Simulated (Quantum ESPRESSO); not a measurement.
# CaFe2As2: a ladder in the plane-wave cutoff

Aim: see how far moments and order energies of CaFe2As2 move with the plane-wave cutoff, and what each rung costs.

Program: Quantum ESPRESSO 7.5. Level of theory: PBEsol; plane waves with GBRV 1.5 PBEsol potentials, no spin-orbit coupling (settings of the first rung). Results are calculated unless marked as measured.

**1. Starting point**

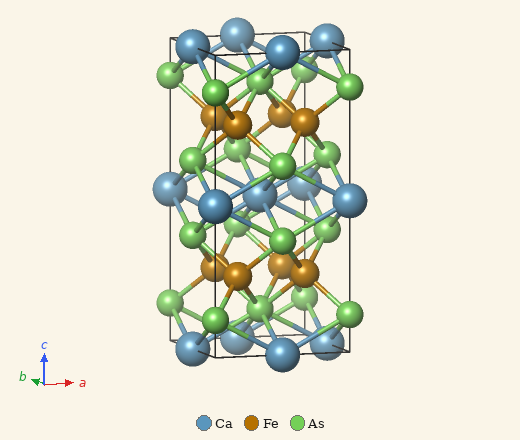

The starting structure, seen slightly off an axis (calcium blue, iron orange, arsenic green). This picture shows the conventional cell, with its axes. Some periodic images of atoms are drawn too.

As a file:

```cif
data_structure
_symmetry_space_group_name_H-M 'Fmmm'
_symmetry_Int_Tables_number 69
_cell_length_a 5.4880
_cell_length_b 5.4952
_cell_length_c 11.8024
_cell_angle_alpha 90.000
_cell_angle_beta 90.000
_cell_angle_gamma 90.000
_cell_volume 355.93
loop_
_atom_site_label
_atom_site_type_symbol
_atom_site_symmetry_multiplicity
_atom_site_Wyckoff_symbol
_atom_site_fract_x
_atom_site_fract_y
_atom_site_fract_z
_atom_site_occupancy
Ca1 Ca 4 b 0.50000 0.00000 0.00000 1
Fe1 Fe 8 f 0.75000 0.75000 0.25000 1
As1 As 8 i 0.50000 0.00000 0.37624 1
```

The cell comes from Materials Project 2023-11-01, a database of computed structures, and need not be the stable phase.

**2. Rung 1, start ferro ++**

Input file pw.in:

```
&CONTROL
  calculation = 'scf'
  prefix = 'pwscf'
  outdir = './tmp'
  pseudo_dir = './pseudo'
  disk_io = 'nowf'
  tprnfor = .true.
  tstress = .true.
/
&SYSTEM
  ibrav = 0
  nat = 5
  ntyp = 3
  ecutwfc = 18
  ecutrho = 126
  nbnd = 38
  occupations = 'smearing'
  smearing = 'fd'
  degauss = 0.00999582
  nspin = 2
  starting_magnetization(1) = 0
  starting_magnetization(2) = 0.175
  starting_magnetization(3) = 0
/
&ELECTRONS
  conv_thr = 1d-08
  electron_maxstep = 150
  mixing_beta = 0.3
/
ATOMIC_SPECIES
Ca     40.0780 ca_pbesol_v1.uspp.F.UPF
Fe     55.8450 fe_pbesol_v1.5.uspp.F.UPF
As     74.9216 as_pbesol_v1.uspp.F.UPF
CELL_PARAMETERS angstrom
   0.0000000000    2.7476037344    5.9011939204
   2.7440008356    0.0000000000    5.9011939204
   2.7440008356    2.7476037344    0.0000000000
ATOMIC_POSITIONS crystal
Ca      0.5000000000    0.5000000000    0.5000000000
Fe      0.2500000000    0.2500000000    0.2500000000
Fe      0.7500000000    0.7500000000    0.7500000000
As      0.8762355000    0.8762355000    0.1237645000
As      0.1237645000    0.1237645000    0.8762355000
K_POINTS automatic
8 8 8 0 0 0
```

The run is started by

```
OMP_NUM_THREADS=1 mpirun -n 4 pw.x -nk 4 -in pw.in > pw.out
```

The log of the run:

```text
Program PWSCF v.7.5 starts

     Message from routine setup:
     using ibrav=0 with symmetry is DISCOURAGED, use correct ibrav instead

     K-points division:     npool     =       4
     Subspace diagonalization in iterative solution of the eigenvalue problem:

     bravais-lattice index     =            0
     lattice parameter (alat)  =      12.3011  a.u.
     unit-cell volume          =     600.4887 (a.u.)^3
     number of atoms/cell      =            5
     number of atomic types    =            3
     number of electrons       =        52.00
     number of Kohn-Sham states=           38
     kinetic-energy cutoff     =      18.0000  Ry
     charge density cutoff     =     126.0000  Ry
     scf convergence threshold =      1.0E-08
     mixing beta               =       0.3000
     number of iterations used =            8  plain     mixing
     Exchange-correlation= SLA  PW   PSX  PSC
                           (   1   4  10   8   0   0   0)

     celldm(1)=  12.301147  celldm(2)=   0.000000  celldm(3)=   0.000000
     celldm(4)=   0.000000  celldm(5)=   0.000000  celldm(6)=   0.000000

     crystal axes: (cart. coord. in units of alat)
               a(1) = (   0.000000   0.422092   0.906553 )
               a(2) = (   0.421539   0.000000   0.906553 )
               a(3) = (   0.421539   0.422092   0.000000 )

     reciprocal axes: (cart. coord. in units 2 pi/alat)
               b(1) = ( -1.186131  1.184575  0.551540 )
               b(2) = (  1.186131 -1.184575  0.551540 )
               b(3) = (  1.186131  1.184575 -0.551540 )

     PseudoPot. # 1 for Ca read from file:
     ca_pbesol_v1.uspp.F.UPF
     Pseudo is Ultrasoft + core correction, Zval = 10.0

     PseudoPot. # 2 for Fe read from file:
     fe_pbesol_v1.5.uspp.F.UPF
     Pseudo is Ultrasoft + core correction, Zval = 16.0

     PseudoPot. # 3 for As read from file:
     as_pbesol_v1.uspp.F.UPF
     Pseudo is Ultrasoft + core correction, Zval =  5.0

     atomic species   valence    mass     pseudopotential
     Ca               10.00    40.07800     Ca( 1.00)
     Fe               16.00    55.84500     Fe( 1.00)
     As                5.00    74.92160     As( 1.00)

     Starting magnetic structure
     atomic species   magnetization
     Ca              0.000
     Fe              0.175
     As              0.000

      8 Sym. Ops., with inversion, found

   Cartesian axes

     site n.     atom                  positions (alat units)
         1        Ca     tau(   1) = (   0.4215387   0.4220922   0.9065529  )
         2        Fe     tau(   2) = (   0.2107694   0.2110461   0.4532764  )
         3        Fe     tau(   3) = (   0.6323081   0.6331383   1.3598293  )
         4        As     tau(   4) = (   0.4215387   0.4220922   1.5887077  )
         5        As     tau(   5) = (   0.4215387   0.4220922   0.2243981  )

     number of k points=    95  Fermi-Dirac smearing, width (Ry)=  0.0100
                       cart. coord. in units 2pi/alat
        k(    1) = (   0.0000000   0.0000000   0.0000000), wk =   0.0019531
        k(    2) = (   0.1482663   0.1480719  -0.0689425), wk =   0.0156250
        k(    3) = (   0.2965326   0.2961438  -0.1378849), wk =   0.0156250
        k(    4) = (   0.4447990   0.4442157  -0.2068274), wk =   0.0156250
        k(    5) = (  -0.5930653  -0.5922876   0.2757699), wk =   0.0078125
        [... 90 further k-points ...]

     Dense  grid:    14331 G-vectors     FFT dimensions: (  45,  45,  27)

     Smooth grid:     6195 G-vectors     FFT dimensions: (  36,  36,  20)

     Check: negative core charge=   -0.000198
     Generating pointlists ...
     new r_m :   0.1970 (alat units)  2.4232 (a.u.) for type    1
     new r_m :   0.1551 (alat units)  1.9077 (a.u.) for type    2
     new r_m :   0.1551 (alat units)  1.9077 (a.u.) for type    3

     Initial potential from superposition of free atoms

     starting charge      49.9944, renormalised to      52.0000
     Starting wfcs are   44 randomized atomic wfcs

     Self-consistent Calculation

     iteration #  1     ecut=    18.00 Ry     beta= 0.30
     Davidson diagonalization with overlap
     ethr =  1.00E-02,  avg # of iterations =  2.7

     total energy              =    -650.29413590 Ry
     estimated scf accuracy    <       5.02551626 Ry

     total magnetization       =     3.42 Bohr mag/cell
     absolute magnetization    =     3.68 Bohr mag/cell

     iteration #  2     ecut=    18.00 Ry     beta= 0.30
     Davidson diagonalization with overlap
     ethr =  9.66E-03,  avg # of iterations =  2.0

     total energy              =    -650.34784662 Ry
     estimated scf accuracy    <       5.92695166 Ry

     total magnetization       =     1.13 Bohr mag/cell
     absolute magnetization    =     1.93 Bohr mag/cell

     [... further iterations left out ...]

     iteration # 17     ecut=    18.00 Ry     beta= 0.30
     Davidson diagonalization with overlap
     ethr =  1.94E-10,  avg # of iterations =  2.9

     total energy              =    -651.07700205 Ry
     estimated scf accuracy    <       0.00000006 Ry

     total magnetization       =     1.35 Bohr mag/cell
     absolute magnetization    =     1.52 Bohr mag/cell

     iteration # 18     ecut=    18.00 Ry     beta= 0.30
     Davidson diagonalization with overlap
     ethr =  1.22E-10,  avg # of iterations =  2.9

     Magnetic moment per site  (integrated on atomic sphere of radius R)
     atom   1 (R=0.197)  charge=  8.4868  magn=  0.0067
     atom   2 (R=0.155)  charge= 14.4883  magn=  0.6765
     atom   3 (R=0.155)  charge= 14.4883  magn=  0.6765
     atom   4 (R=0.155)  charge=  2.7065  magn= -0.0231
     atom   5 (R=0.155)  charge=  2.7065  magn= -0.0231

     End of self-consistent calculation

     Number of k-points >= 100: set verbosity='high' to print the bands.

     the Fermi energy is    10.7053 ev

!    total energy              =    -651.07701046 Ry
     estimated scf accuracy    <          2.4E-09 Ry
     smearing contrib. (-TS)   =      -0.02252221 Ry
     internal energy E=F+TS    =    -651.05448825 Ry

     The total energy is F=E-TS. E is the sum of the following terms:
     one-electron contribution =    -429.83961076 Ry
     hartree contribution      =     232.61063641 Ry
     xc contribution           =    -130.92666217 Ry
     ewald contribution        =    -322.89885173 Ry

     total magnetization       =     1.34 Bohr mag/cell
     absolute magnetization    =     1.51 Bohr mag/cell

     convergence has been achieved in  18 iterations

     Forces acting on atoms (cartesian axes, Ry/au):

     atom    1 type  1   force =     0.00000000    0.00000000    0.00000000
     atom    2 type  2   force =     0.00000000    0.00000000    0.00000000
     atom    3 type  2   force =    -0.00000000    0.00000000    0.00000000
     atom    4 type  3   force =     0.00000000   -0.00000000   -0.09620149
     atom    5 type  3   force =     0.00000000   -0.00000000    0.09620149

     Total force =     0.136049     Total SCF correction =     0.000060

     Computing stress (Cartesian axis) and pressure

          total   stress  (Ry/bohr**3)                   (kbar)     P=    -4493.57
  -0.03024339  -0.00000000   0.00000000        -4448.96       -0.00        0.00
   0.00000000  -0.03027092  -0.00000000            0.00    -4453.01       -0.00
   0.00000000  -0.00000000  -0.03112566            0.00       -0.00    -4578.74

=------------------------------------------------------------------------------=
   JOB DONE.
=------------------------------------------------------------------------------=
```

Wall time 67 s (4 MPI ranks of Intel Xeon Platinum 8175M at 2.50GHz (Skylake/Cascade Lake), shared host); peak memory 0.4 GiB.

Spin moment in the atom's sphere by atom:

```tsv
atom	spin moment in the atom's sphere (μB)
Ca1	0.007
Fe2	0.676
Fe3	0.676
As4	-0.023
As5	-0.023
```

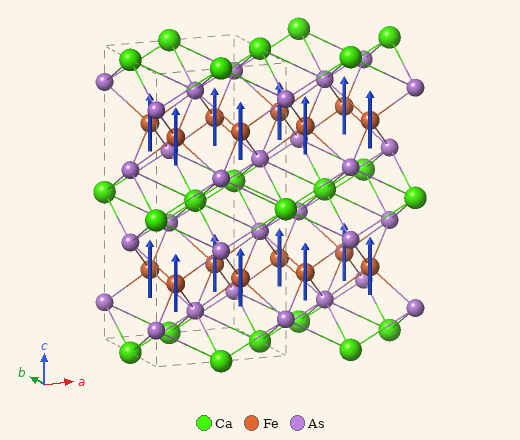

Spin moment in the atom's sphere as arrows, the longest 0.676 μB. Up and down stand for the sign. Arrows give size and sign along the axis of quantisation, drawn up and down the page. 2×1×1 conventional cells are drawn. Some periodic images of atoms are drawn too.

Numbers from this step:

```
net moment  : 1.339 μB
final state : ferromagnetic
```

**3. Rung 1, start antiferro +-**

Edit pw.in of step 2 so:

```diff
@@ -12,6 +12,6 @@
   nat = 5
-  ntyp = 3
+  ntyp = 4
   ecutwfc = 18
   ecutrho = 126
-  nbnd = 38
+  nbnd = 36
   occupations = 'smearing'
@@ -22,3 +22,4 @@
   starting_magnetization(2) = 0.175
-  starting_magnetization(3) = 0
+  starting_magnetization(3) = -0.175
+  starting_magnetization(4) = 0
 /
@@ -31,3 +32,4 @@
 Ca     40.0780 ca_pbesol_v1.uspp.F.UPF
-Fe     55.8450 fe_pbesol_v1.5.uspp.F.UPF
+Fe1    55.8450 fe_pbesol_v1.5.uspp.F.UPF
+Fe2    55.8450 fe_pbesol_v1.5.uspp.F.UPF
 As     74.9216 as_pbesol_v1.uspp.F.UPF
@@ -39,4 +41,4 @@
 Ca      0.5000000000    0.5000000000    0.5000000000
-Fe      0.2500000000    0.2500000000    0.2500000000
-Fe      0.7500000000    0.7500000000    0.7500000000
+Fe1     0.2500000000    0.2500000000    0.2500000000
+Fe2     0.7500000000    0.7500000000    0.7500000000
 As      0.8762355000    0.8762355000    0.1237645000
```

The log of the run:

```text
     [... lines left out ...]
Program PWSCF v.7.5 starts
     [... lines left out ...]
     number of atoms/cell      =            5
     [... lines left out ...]
     number of electrons       =        52.00
     number of Kohn-Sham states=           36
     kinetic-energy cutoff     =      18.0000  Ry
     charge density cutoff     =     126.0000  Ry
     scf convergence threshold =      1.0E-08
     [... lines left out ...]
      4 Sym. Ops. (no inversion) found
     [... lines left out ...]
     number of k points=    95  Fermi-Dirac smearing, width (Ry)=  0.0100
     [... lines left out ...]
     iteration # 18     ecut=    18.00 Ry     beta= 0.30
     [... lines left out ...]
     Magnetic moment per site  (integrated on atomic sphere of radius R)
     atom   1 (R=0.197)  charge=  8.4850  magn=  0.0000
     atom   2 (R=0.155)  charge= 14.4848  magn=  1.1561
     atom   3 (R=0.155)  charge= 14.4848  magn= -1.1555
     atom   4 (R=0.155)  charge=  2.7120  magn= -0.0000
     atom   5 (R=0.155)  charge=  2.7120  magn= -0.0000
     [... lines left out ...]
     the Fermi energy is    10.7152 ev
!    total energy              =    -651.07758412 Ry
     estimated scf accuracy    <          2.2E-09 Ry
     smearing contrib. (-TS)   =      -0.02281328 Ry
     [... lines left out ...]
     total magnetization       =     0.00 Bohr mag/cell
     absolute magnetization    =     2.53 Bohr mag/cell
     convergence has been achieved in  18 iterations
     [... lines left out ...]
     Total force =     0.131130     Total SCF correction =     0.000005
     [... lines left out ...]
          total   stress  (Ry/bohr**3)                   (kbar)     P=    -4486.65
     [... lines left out ...]
```

Wall time 69 s (4 MPI ranks); peak memory 0.4 GiB; 4.6 min of CPU time.

Spin moment in the atom's sphere by atom:

```tsv
atom	spin moment in the atom's sphere (μB)
Ca1	0.00
Fe2	1.16
Fe3	-1.16
As4	0.00
As5	0.00
```

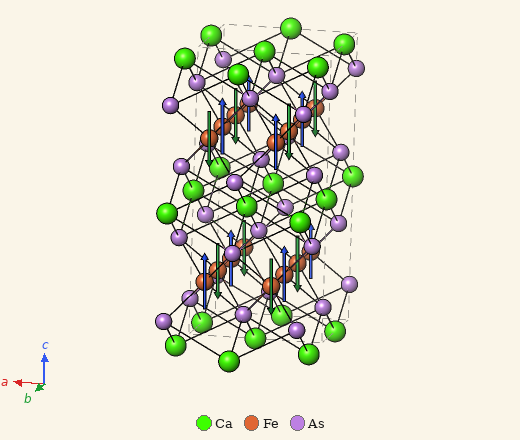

Spin moment in the atom's sphere as arrows, the longest 1.16 μB. Up and down stand for the sign. Arrows give size and sign along the axis of quantisation, drawn up and down the page. The two directions have two colours. 1×2×1 conventional cells are drawn. Some periodic images of atoms are drawn too.

This step gave:

```
net moment  : 0 μB
final state : antiferromagnetic
```

**4. Rung 2, start ferro ++**

Input file pw.in:

```
&CONTROL
  calculation = 'scf'
  prefix = 'pwscf'
  outdir = './tmp'
  pseudo_dir = './pseudo'
  disk_io = 'nowf'
  tprnfor = .true.
  tstress = .true.
/
&SYSTEM
  ibrav = 0
  nat = 5
  ntyp = 3
  ecutwfc = 24
  ecutrho = 168
  nbnd = 38
  occupations = 'smearing'
  smearing = 'fd'
  degauss = 0.00999582
  nspin = 2
  starting_magnetization(1) = 0
  starting_magnetization(2) = 0.175
  starting_magnetization(3) = 0
/
&ELECTRONS
  conv_thr = 1d-08
  electron_maxstep = 150
  mixing_beta = 0.3
/
ATOMIC_SPECIES
Ca     40.0780 ca_pbesol_v1.uspp.F.UPF
Fe     55.8450 fe_pbesol_v1.5.uspp.F.UPF
As     74.9216 as_pbesol_v1.uspp.F.UPF
CELL_PARAMETERS angstrom
   0.0000000000    2.7476037344    5.9011939204
   2.7440008356    0.0000000000    5.9011939204
   2.7440008356    2.7476037344    0.0000000000
ATOMIC_POSITIONS crystal
Ca      0.5000000000    0.5000000000    0.5000000000
Fe      0.2500000000    0.2500000000    0.2500000000
Fe      0.7500000000    0.7500000000    0.7500000000
As      0.8762355000    0.8762355000    0.1237645000
As      0.1237645000    0.1237645000    0.8762355000
K_POINTS automatic
8 8 8 0 0 0
```

The log of the run:

```text
     [... lines left out ...]
Program PWSCF v.7.5 starts
     [... lines left out ...]
     number of atoms/cell      =            5
     [... lines left out ...]
     number of electrons       =        52.00
     number of Kohn-Sham states=           38
     kinetic-energy cutoff     =      24.0000  Ry
     charge density cutoff     =     168.0000  Ry
     scf convergence threshold =      1.0E-08
     [... lines left out ...]
      8 Sym. Ops., with inversion, found
     [... lines left out ...]
     number of k points=    95  Fermi-Dirac smearing, width (Ry)=  0.0100
     [... lines left out ...]
     iteration # 14     ecut=    24.00 Ry     beta= 0.30
     [... lines left out ...]
     Magnetic moment per site  (integrated on atomic sphere of radius R)
     atom   1 (R=0.197)  charge=  8.4947  magn=  0.0375
     atom   2 (R=0.155)  charge= 14.3188  magn=  2.3797
     atom   3 (R=0.155)  charge= 14.3188  magn=  2.3797
     atom   4 (R=0.155)  charge=  2.7235  magn= -0.0234
     atom   5 (R=0.155)  charge=  2.7235  magn= -0.0234
     [... lines left out ...]
     the Fermi energy is    10.9026 ev
!    total energy              =    -654.87692472 Ry
     estimated scf accuracy    <          1.4E-09 Ry
     smearing contrib. (-TS)   =      -0.01906123 Ry
     [... lines left out ...]
     total magnetization       =     4.89 Bohr mag/cell
     absolute magnetization    =     5.25 Bohr mag/cell
     convergence has been achieved in  14 iterations
     [... lines left out ...]
     Total force =     0.029704     Total SCF correction =     0.000014
     [... lines left out ...]
          total   stress  (Ry/bohr**3)                   (kbar)     P=     -808.20
     [... lines left out ...]
```

Run time: 99 s. Hardware: 4 MPI ranks; peak memory 0.51 GiB.

This step gave:

```yaml
net_moment: 4.893 μB
final_state: ferromagnetic
largest_moment: 2.380 μB
```

**5. Rung 2, start antiferro +-**

Edit pw.in of step 4 so:

```diff
@@ -12,6 +12,6 @@
   nat = 5
-  ntyp = 3
+  ntyp = 4
   ecutwfc = 24
   ecutrho = 168
-  nbnd = 38
+  nbnd = 36
   occupations = 'smearing'
@@ -22,3 +22,4 @@
   starting_magnetization(2) = 0.175
-  starting_magnetization(3) = 0
+  starting_magnetization(3) = -0.175
+  starting_magnetization(4) = 0
 /
@@ -31,3 +32,4 @@
 Ca     40.0780 ca_pbesol_v1.uspp.F.UPF
-Fe     55.8450 fe_pbesol_v1.5.uspp.F.UPF
+Fe1    55.8450 fe_pbesol_v1.5.uspp.F.UPF
+Fe2    55.8450 fe_pbesol_v1.5.uspp.F.UPF
 As     74.9216 as_pbesol_v1.uspp.F.UPF
@@ -39,4 +41,4 @@
 Ca      0.5000000000    0.5000000000    0.5000000000
-Fe      0.2500000000    0.2500000000    0.2500000000
-Fe      0.7500000000    0.7500000000    0.7500000000
+Fe1     0.2500000000    0.2500000000    0.2500000000
+Fe2     0.7500000000    0.7500000000    0.7500000000
 As      0.8762355000    0.8762355000    0.1237645000
```

The log of the run:

```text
     [... lines left out ...]
Program PWSCF v.7.5 starts
     [... lines left out ...]
     number of atoms/cell      =            5
     [... lines left out ...]
     number of electrons       =        52.00
     number of Kohn-Sham states=           36
     kinetic-energy cutoff     =      24.0000  Ry
     charge density cutoff     =     168.0000  Ry
     scf convergence threshold =      1.0E-08
     [... lines left out ...]
      4 Sym. Ops. (no inversion) found
     [... lines left out ...]
     number of k points=    95  Fermi-Dirac smearing, width (Ry)=  0.0100
     [... lines left out ...]
     iteration # 15     ecut=    24.00 Ry     beta= 0.30
     [... lines left out ...]
     Magnetic moment per site  (integrated on atomic sphere of radius R)
     atom   1 (R=0.197)  charge=  8.4843  magn= -0.0000
     atom   2 (R=0.155)  charge= 14.3327  magn=  2.1135
     atom   3 (R=0.155)  charge= 14.3327  magn= -2.1136
     atom   4 (R=0.155)  charge=  2.7260  magn= -0.0000
     atom   5 (R=0.155)  charge=  2.7260  magn=  0.0000
     [... lines left out ...]
     the Fermi energy is    10.9963 ev
!    total energy              =    -654.87113134 Ry
     estimated scf accuracy    <          6.4E-09 Ry
     smearing contrib. (-TS)   =      -0.02473877 Ry
     [... lines left out ...]
     total magnetization       =    -0.00 Bohr mag/cell
     absolute magnetization    =     4.66 Bohr mag/cell
     convergence has been achieved in  15 iterations
     [... lines left out ...]
     Total force =     0.085507     Total SCF correction =     0.000099
     [... lines left out ...]
          total   stress  (Ry/bohr**3)                   (kbar)     P=     -819.74
     [... lines left out ...]
```

Elapsed: 89 s, on 4 MPI ranks; peak memory 0.51 GiB; 5.9 min of CPU time.

Read from the output:

* net moment: 0 μB
* final state: antiferromagnetic
* largest moment: 2.114 μB

(Part 1 of 2 ends here.)

[Logs and program files are shortened in this print: banners, set-up blocks, solver, clock and traceback lines can be left out without a mark of their own.]

[Logs are printed without paths, hosts, clocks, repeated set-up lines and the standing remarks that a program may print on its own settings, such as how far it seeks lower states.]

[Hosts, paths, dates, database ids (printed as entryN), source tags and the programs' standing remarks are cut or masked in the printed files.]

[Where a cell is said to come from a database of computed structures, the database is the Materials Project.]
